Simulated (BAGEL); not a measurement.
**A workflow on singlet [CH5FSi]2+**

Aim: the energy (singlet [CH5FSi]2+, HF/cc-pVTZ), then a single-point energy (doublet CH5FSi+, CASSCF(3,3)/cc-pVTZ) of CH5FSi. 

The results are computed with BAGEL 1.2.2.

4 further runs of the same task are left out: 4 set aside as unsound or not needed.

### Step 1. Starting point

The species is [CH5FSi]2+ (8 atoms), meant as a singlet with charge +2. As SMILES of the parent species, `C[SiH2]F`. The coordinates come from a PBE0-D4/def2-TZVP relaxation. That shape belongs to the parent species and isn't relaxed for this state.

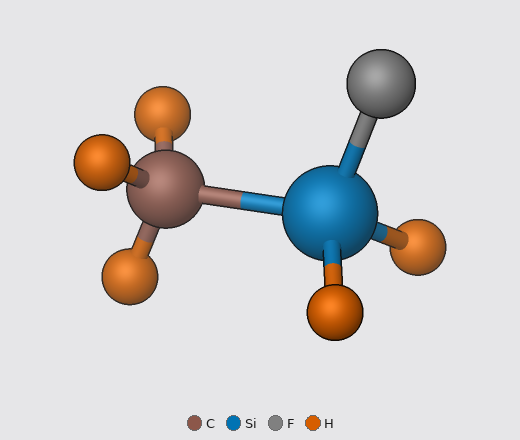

The structure, seen from a chosen angle (carbon brown, silicon blue, fluorine grey, hydrogen orange).

### Step 2. A single-point energy at HF/cc-pVTZ (density fitting with cc-pvtz-jkfit) (run 1)

Contents of calc.json:

```json
{ "bagel" : [

{
  "title" : "molecule",
  "basis" : "cc-pvtz.json",
  "df_basis" : "cc-pvtz-jkfit",
  "angstrom" : true,
  "geometry" : [
    { "atom" : "C", "xyz" : [      -0.521400,       0.700300,      -0.437000 ] },
    { "atom" : "Si", "xyz" : [       0.448400,      -0.642000,       0.395200 ] },
    { "atom" : "F", "xyz" : [       1.946500,      -0.649600,      -0.178800 ] },
    { "atom" : "H", "xyz" : [      -0.562400,       0.542500,      -1.517100 ] },
    { "atom" : "H", "xyz" : [      -1.546700,       0.713200,      -0.056500 ] },
    { "atom" : "H", "xyz" : [      -0.077200,       1.680300,      -0.248400 ] },
    { "atom" : "H", "xyz" : [       0.538700,      -0.420800,       1.860700 ] },
    { "atom" : "H", "xyz" : [      -0.133700,      -1.981200,       0.126000 ] }
  ]
},

{ "title" : "hf", "charge" : 2 },

{ "title" : "print", "file" : "orbitals.molden", "orbitals" : true }

]}
```

The basis set cc-pVTZ is read from a file made from the Basis Set Exchange's data (not shown).

Launch:

```sh
$ BAGEL_NUM_THREADS=1 BAGEL calc.json > calc.out
```

Log:

```text
* using 1 threads per process

  ===============================================================
  ===============================================================

  *** Geometry ***

  { "atom" : "C", "xyz" : [     -0.985303,      1.323375,     -0.825810 ] },
  { "atom" : "Si", "xyz" : [      0.847353,     -1.213204,      0.746820 ] },
  { "atom" : "F", "xyz" : [      3.678352,     -1.227566,     -0.337883 ] },
  { "atom" : "H", "xyz" : [     -1.062782,      1.025176,     -2.866904 ] },
  { "atom" : "H", "xyz" : [     -2.922839,      1.347753,     -0.106770 ] },
  { "atom" : "H", "xyz" : [     -0.145887,      3.175307,     -0.469408 ] },
  { "atom" : "H", "xyz" : [      1.017995,     -0.795197,      3.516213 ] },
  { "atom" : "H", "xyz" : [     -0.252656,     -3.743925,      0.238105 ] },

  Number of auxiliary basis functions:      429

  Since a DF basis is specified, we compute 2- and 3-index integrals:
    o Being stored without compression. Storage requirement is 0.092 GB

  Number of basis functions:      164
  Number of electrons      :       34

    * METHOD: MOLECULE                             0.31

  *** RHF ***

  === Nuclear Repulsion ===
   115.9591154190

      * DIIS with orbital gradients will be used.

  === RHF iteration (cc-pvtz.json) ===
      0       -427.71543691          0.01788741           0.10
      1       -427.77958562          0.01917775           0.10
      2       -428.05481118          0.00146848           0.10
      3       -428.05736707          0.00043518           0.10
      4       -428.05751754          0.00021735           0.10
      5       -428.05755968          0.00006408           0.10
      6       -428.05756645          0.00003322           0.10
      7       -428.05756877          0.00001504           0.10
      8       -428.05756951          0.00001145           0.09
      9       -428.05757006          0.00000858           0.10
     10       -428.05757031          0.00000961           0.10
     11       -428.05756970          0.00000622           0.09
     12       -428.05756953          0.00000229           0.10
     13       -428.05756953          0.00000129           0.10
     14       -428.05756954          0.00000071           0.09
     15       -428.05756954          0.00000046           0.10
     16       -428.05756954          0.00000029           0.10
     17       -428.05756954          0.00000026           0.10
     18       -428.05756954          0.00000027           0.10
     19       -428.05756954          0.00000026           0.10
     20       -428.05756954          0.00000023           0.09
     21       -428.05756954          0.00000019           0.09
     22       -428.05756954          0.00000016           0.09
     23       -428.05756954          0.00000014           0.09
     24       -428.05756954          0.00000013           0.09
     25       -428.05756954          0.00000015           0.09
     26       -428.05756954          0.00000013           0.10
     27       -428.05756954          0.00000008           0.10
     28       -428.05756954          0.00000006           0.10
     29       -428.05756954          0.00000005           0.10
     30       -428.05756954          0.00000004           0.10
     31       -428.05756954          0.00000003           0.10
     32       -428.05756954          0.00000002           0.10
     33       -428.05756954          0.00000002           0.10
     34       -428.05756954          0.00000002           0.10
     35       -428.05756954          0.00000002           0.10
     36       -428.05756954          0.00000001           0.10
     37       -428.05756954          0.00000001           0.10
    * SCF iteration converged.

    * Permanent dipole moment:
           (    2.144708,     0.359218,    -1.155611) a.u.

    * METHOD: HF                                   3.95

    * METHOD: PRINT                                0.07

  ===============================================================
```

Run time: 4.5 s. Hardware: 1 thread of Arm Neoverse V1, shared host; peak memory 0.19 GiB.

### Step 3. Doublet CH5FSi+: a single-point energy at CASSCF(3,3)/cc-pVTZ (density fitting with cc-pvtz-jkfit, 2 states averaged) (run 2)

Contents of input.json:

```json
{ "bagel": [

{
  "title": "molecule",
  "basis": "cc-pvtz.json",
  "df_basis": "cc-pvtz-jkfit",
  "angstrom": true,
  "geometry": [
    { "atom": "C", "xyz": [      -0.521400,       0.700300,      -0.437000 ] },
    { "atom": "Si", "xyz": [       0.448400,      -0.642000,       0.395200 ] },
    { "atom": "F", "xyz": [       1.946500,      -0.649600,      -0.178800 ] },
    { "atom": "H", "xyz": [      -0.562400,       0.542500,      -1.517100 ] },
    { "atom": "H", "xyz": [      -1.546700,       0.713200,      -0.056500 ] },
    { "atom": "H", "xyz": [      -0.077200,       1.680300,      -0.248400 ] },
    { "atom": "H", "xyz": [       0.538700,      -0.420800,       1.860700 ] },
    { "atom": "H", "xyz": [      -0.133700,      -1.981200,       0.126000 ] }
  ]
},

{ "title": "hf", "charge": 2 },

{
  "title": "casscf",
  "nstate": 2,
  "nact": 3,
  "nclosed": 15,
  "charge": 1,
  "nspin": 1,
  "active": [14, 17, 24],
  "maxiter": 200,
  "natocc": true
},

{ "title": "print", "file": "orbitals.molden", "orbitals": true }

]}
```

The basis set cc-pVTZ is read from a file made from the Basis Set Exchange's data (not shown).

Launch:

```sh
$ BAGEL_NUM_THREADS=1 BAGEL input.json > input.out
```

Log:

```text
* using 1 threads per process

  ===============================================================
  ===============================================================

  *** Geometry ***

  { "atom" : "C", "xyz" : [     -0.985303,      1.323375,     -0.825810 ] },
  { "atom" : "Si", "xyz" : [      0.847353,     -1.213204,      0.746820 ] },
  { "atom" : "F", "xyz" : [      3.678352,     -1.227566,     -0.337883 ] },
  { "atom" : "H", "xyz" : [     -1.062782,      1.025176,     -2.866904 ] },
  { "atom" : "H", "xyz" : [     -2.922839,      1.347753,     -0.106770 ] },
  { "atom" : "H", "xyz" : [     -0.145887,      3.175307,     -0.469408 ] },
  { "atom" : "H", "xyz" : [      1.017995,     -0.795197,      3.516213 ] },
  { "atom" : "H", "xyz" : [     -0.252656,     -3.743925,      0.238105 ] },

  Number of auxiliary basis functions:      429

  Since a DF basis is specified, we compute 2- and 3-index integrals:
    o Being stored without compression. Storage requirement is 0.092 GB

  Number of basis functions:      164
  Number of electrons      :       34

    * METHOD: MOLECULE                             0.31

  *** RHF ***

  === Nuclear Repulsion ===
   115.9591154190

      * DIIS with orbital gradients will be used.

  === RHF iteration (cc-pvtz.json) ===
      0       -427.71543691          0.01788741           0.11
      1       -427.77958562          0.01917775           0.11
      2       -428.05481118          0.00146848           0.11
      3       -428.05736707          0.00043518           0.11
      4       -428.05751754          0.00021735           0.11
      5       -428.05755968          0.00006408           0.11
      6       -428.05756645          0.00003322           0.11
      7       -428.05756877          0.00001504           0.11
      8       -428.05756951          0.00001145           0.11
      9       -428.05757006          0.00000858           0.11
     10       -428.05757031          0.00000961           0.11
     11       -428.05756970          0.00000622           0.10
     12       -428.05756953          0.00000229           0.11
     13       -428.05756953          0.00000129           0.11
     14       -428.05756954          0.00000071           0.11
     15       -428.05756954          0.00000046           0.11
     16       -428.05756954          0.00000029           0.10
     17       -428.05756954          0.00000026           0.10
     18       -428.05756954          0.00000027           0.10
     19       -428.05756954          0.00000026           0.10
     20       -428.05756954          0.00000023           0.10
     21       -428.05756954          0.00000019           0.10
     22       -428.05756954          0.00000016           0.10
     23       -428.05756954          0.00000014           0.10
     24       -428.05756954          0.00000013           0.10
     25       -428.05756954          0.00000015           0.10
     26       -428.05756954          0.00000013           0.10
     27       -428.05756954          0.00000008           0.10
     28       -428.05756954          0.00000006           0.10
     29       -428.05756954          0.00000005           0.10
     30       -428.05756954          0.00000004           0.10
     31       -428.05756954          0.00000003           0.10
     32       -428.05756954          0.00000002           0.10
     33       -428.05756954          0.00000002           0.10
     34       -428.05756954          0.00000002           0.10
     35       -428.05756954          0.00000002           0.10
     36       -428.05756954          0.00000001           0.10
     37       -428.05756954          0.00000001           0.10
    * SCF iteration converged.

    * Permanent dipole moment:
           (    2.144708,     0.359218,    -1.155611) a.u.

    * METHOD: HF                                   4.19

  ---------------------------
      CASSCF calculation
  ---------------------------

    ==== Active orbitals : =====
         Orbital 14
         Orbital 17
         Orbital 24
    ============================

    * nstate   :      2
    * nclosed  :     15
    * nact     :      3
    * nvirt    :    146
  === CASSCF iteration (cc-pvtz.json) ===

    * Using the second-order algorithm

      0  0      -428.81606982     1.07e-02      0.04
      0  1      -428.70640072     0.00e+00      0.04

      1  0      -428.82020442     5.08e-04      1.05
      1  1      -428.77091803     0.00e+00      1.05

      2  0      -428.83213288     3.34e-04      0.76
      2  1      -428.76802353     0.00e+00      0.76

      3  0      -428.83218013     8.02e-05      0.89
      3  1      -428.76878587     0.00e+00      0.89

      4  0      -428.83210190     4.76e-05      0.84
      4  1      -428.76904497     0.00e+00      0.84

      5  0      -428.83195654     4.65e-05      0.85
      5  1      -428.76939556     0.00e+00      0.85

      6  0      -428.83176542     4.98e-05      0.85
      6  1      -428.76984178     0.00e+00      0.85

      7  0      -428.83154123     5.68e-05      0.85
      7  1      -428.77041926     0.00e+00      0.85

      8  0      -428.83130337     7.12e-05      0.86
      8  1      -428.77125065     0.00e+00      0.86

      9  0      -428.83113686     9.79e-05      0.84
      9  1      -428.77253486     0.00e+00      0.84

     10  0      -428.83109267     1.16e-04      0.87
     10  1      -428.77388464     0.00e+00      0.87

     11  0      -428.83101327     6.75e-05      0.91
     11  1      -428.77436060     0.00e+00      0.91

     12  0      -428.83097024     3.07e-05      0.97
     12  1      -428.77442915     0.00e+00      0.97

     13  0      -428.83095452     1.14e-05      1.02
     13  1      -428.77444680     0.00e+00      1.02

     14  0      -428.83094862     3.92e-06      0.99
     14  1      -428.77445291     0.00e+00      0.99

     15  0      -428.83094653     1.32e-06      0.94
     15  1      -428.77445502     0.00e+00      0.94

     16  0      -428.83094581     4.40e-07      0.93
     16  1      -428.77445574     0.00e+00      0.93

     17  0      -428.83094557     1.46e-07      0.93
     17  1      -428.77445598     0.00e+00      0.93

     18  0      -428.83094549     4.86e-08      0.89
     18  1      -428.77445606     0.00e+00      0.89

     19  0      -428.83094547     1.62e-08      0.77
     19  1      -428.77445608     0.00e+00      0.77

     20  0      -428.83094546     5.37e-09      0.69
     20  1      -428.77445609     0.00e+00      0.69

    * Second-order optimization converged. *

     guess   0:   closed .1.                  open 1..
     guess   1:   closed 1..                  open .1.

  === FCI iteration ===

      0  0      -428.82315145     3.13e-02      0.00
      0  1      -428.76649412     2.76e-02      0.00

      1  0      -428.83090819     2.26e-03      0.00
      1  1      -428.77445464     3.86e-04      0.00

      2  0      -428.83094545     1.67e-05      0.00
      2  1      -428.77445609     3.17e-05      0.00

      3  0 *    -428.83094546     6.39e-16      0.00
      3  1 *    -428.77445609     1.55e-15      0.00

     * ci vector, state   0, <S^2> = 0.7500
       a2.     0.9962093885
       aba     0.0521944913

     * ci vector, state   1, <S^2> = 0.7500
       2a.    -0.9954082216
       2.a     0.0955277891

    * METHOD: CASSCF                              18.00

    * METHOD: PRINT                                0.07

  ===============================================================
```

Run time: 23 s. Hardware: 1 thread of Arm Neoverse V1, shared host; peak memory 0.19 GiB.

### Step 4. Results

| quantity | value |
| --- | --- |
| run 1, HF/cc-pVTZ: total energy | -428.05757 Eh |
| run 1, HF/cc-pVTZ: HOMO energy | -26.08 eV |
| run 1, HF/cc-pVTZ: LUMO energy | -20.57 eV |
| run 1, HF/cc-pVTZ: HOMO–LUMO gap | 5.50 eV |
| doublet CH5FSi+: energy of the lowest of 2 roots | -428.83095 Eh |
| doublet CH5FSi+: lowest excitation energy within this active space | 1.54 eV |

The orbitals (doublet CH5FSi+) are averaged over several states, so each root lies above its own optimum (it can stand above Hartree-Fock), and forces and dipoles share that bias.
